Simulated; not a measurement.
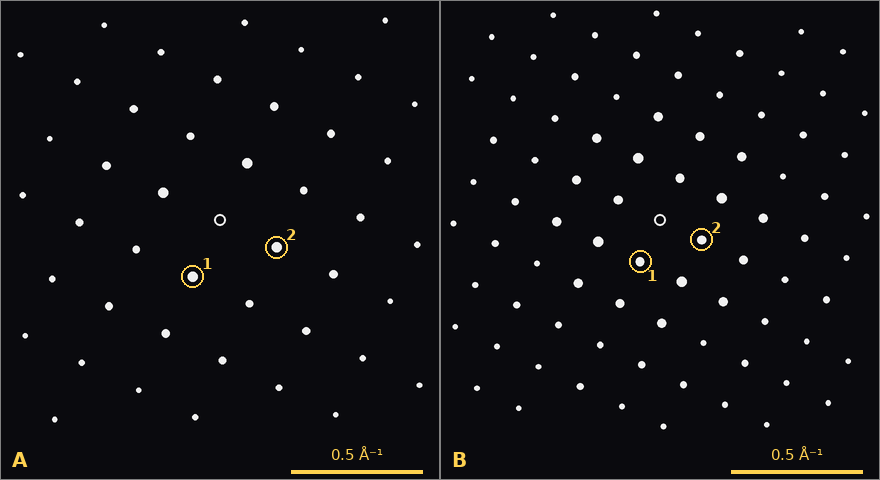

Kinematic electron diffraction patterns (300 kV, B = 0.5 Å², same scale) along [110] of the run's own cell, for the start and the end of one relaxation of KLi2 with DFT PBE, scalar-relativistic, plane waves, PAW. k mesh 8×8×8. The start is a generated model structure, and the relaxation ends in the nearest stationary point of its symmetry, not necessarily the ground state. Spot 1 is -1 1 0 and spot 2 is 0 0 1 in both.

Start structure:

```
K Li
1.0
    -4.00846    4.00846    3.50059
     4.00846   -4.00846    3.50059
     4.00846    4.00846   -3.50059
K Li
2 4
Direct
  0.25000 0.25000 0.00000
  0.75000 0.75000 0.00000
  0.62271 0.12271 0.74541
  0.12271 0.37729 0.50000
  0.37729 0.87729 0.25459
  0.87729 0.62271 0.50000
```

Which pattern belongs to the start structure, and which to the relaxed one?

Answer. B is the start: its cell gives d(1) = 5.669 Å, d(2) = 5.669 Å and an angle of 90.0°. A is the relaxed structure, with d(1) = 4.164 Å (-26.5 %), d(2) = 4.164 Å (-26.5 %) and 90.0°.

Name reflections whose intensity changes strongly on relaxation.

Answer. 1 -1 -1 goes from 100 to 29 % of the strongest spot; 2 -2 1 goes from 68 to 40 % of the strongest spot.

What did the relaxation do to the structure and the energy?

Answer. The volume changed by -0.8 % to 37.21 Å³ an atom; with the mean shift removed, the atoms moved by up to 0.50 Å relative to the cell; the space group stayed I4/mcm (No. 140); the free energy fell by 180 meV an atom. Relaxed cell: a = 7.667 Å, b = 7.667 Å, c = 7.667 Å, α = 134.83°, β = 134.83°, γ = 65.79°.

Time and hardware: the PBE cell relaxation behind this (6 atoms in its input) needed 9.1 min on one thread of Intel Xeon Platinum 8259CL (Skylake/Cascade Lake), with a peak memory of 0.65 GiB. Command: `dft run input.yaml --threads 1 --pin off --max-ram 2560MiB --backend cpu --events-out ev --progress --plain --runs-dir out`. The host was shared, so the time is rough. The program was a development build.
